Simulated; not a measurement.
# Al3SiSe: one candidate of a structure search

The task: take a trial cell of Al3SiSe to zero force and stress.

Program: an electronic-structure code. Level of theory: DFT PBE, scalar-relativistic, plane waves, PAW. These are calculated values, not measurements.

**1. The starting structure**

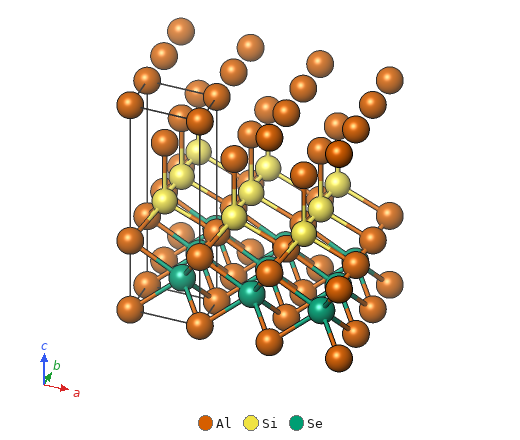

The starting structure, seen slightly off an axis (aluminium orange, silicon yellow, selenium teal). 3×3×1 cells are drawn. Atoms on the faces are drawn again on the opposite ones.

Coordinates:

```
Al Si Se
1.0
     3.51514    0.00000    0.00000
    -1.75757    3.04420    0.00000
     0.00000    0.00000    8.14687
Al Si Se
3 1 1
Direct
  0.00000 0.00000 0.00000
  0.00000 0.00000 0.33694
  0.33333 0.66667 0.76269
  0.33333 0.66667 0.47694
  0.66667 0.33333 0.16847
```

A structure generator made this guess: close-packed metal layers stacked AAB|A, with sites between them filled layer by layer (P3m1, No. 156). Its size is a rough estimate.

**2. A first look at the guess**

Input file input.yaml:

```yaml
crystal:
  lattice:
    - [3.51514324, 0.0, 0.0]
    - [-1.75757162, 3.04420334, 0.0]
    - [0.0, 0.0, 8.14687233]
  atoms:
    - { symbol: Al, position: [0.0, 0.0, 0.0] }
    - { symbol: Al, position: [0.0, 0.0, 0.3369391] }
    - { symbol: Al, position: [0.33333333, 0.66666667, 0.76269067] }
    - { symbol: Si, position: [0.33333333, 0.66666667, 0.47693684] }
    - { symbol: Se, position: [0.66666667, 0.33333333, 0.16846955] }
basis:
  ecutwfc: 420
kpoints:
  mp_grid: { grid: [6, 6, 2] }
hamiltonian:
  xc: pbe
scf:
  occupations: { method: gaussian, width: 0.1 }
  lower_state_search: "off"
output:
  forces: true
  stress: true
  eigenvalues: true
```

Started as:

```console
> dft run input.yaml --threads 1 --pin off --max-ram 2560MiB --backend cpu --events-out ev --progress --plain --runs-dir out
```

The log of the run, cut to the lines that bear on the results:

```text
[...]
SCF converged after 8 iterations
Free energy (F): -7715.167753 eV
[...]
E sigma→0 (E₀):  -7715.157338 eV
Entropy (-TS):   -0.020830 eV (-4.166 meV/atom)
Fermi energy:    9.101378 eV
[...]
--- Forces (eV/Å), atoms counted from 1 ---
  atom   1  Al     0.00000000     0.00000000    -3.00008846
  atom   2  Al    -0.00000000    -0.00000000     1.59589840
  atom   3  Al    -0.00000000     0.00000000     0.82624128
  atom   4  Si     0.00000000     0.00000000     1.93947228
  atom   5  Se     0.00000000    -0.00000000    -1.36144374
[...]
--- Stress (GPa, compression-positive) ---
       16.327254      -0.000000       0.000000
       -0.000000      16.327254      -0.000000
       -0.000000      -0.000000      26.964110
  P = ⅓ Tr σ = 19.8729 GPa (198.729 kbar)
--- Band table (eV; the first three rows and the last of 14) ---
  k-point 0: bands = ["-40.5514", "-40.5514", "-40.5140", "-40.5140", "-40.4949", "-8.2191", "-1.7919", "0.0369", "4.4580", "5.1648", "5.3410", "5.3410", "9.2802", "10.2174", "10.2174", "12.5211", "12.7666", "12.7666", "13.6157", "13.6157"]
[...]
```

Wall time 6.5 s (1 thread of Intel Xeon at 2.50GHz (Skylake/Cascade Lake), shared host); peak memory 0.33 GiB.

From the probe: pressure 19.9 GPa, largest force 3.00 eV/Å, gap on this mesh none (metal). A guess like this is first relaxed loosely on the coarse mesh.

(Part 1 of 4 ends here.)
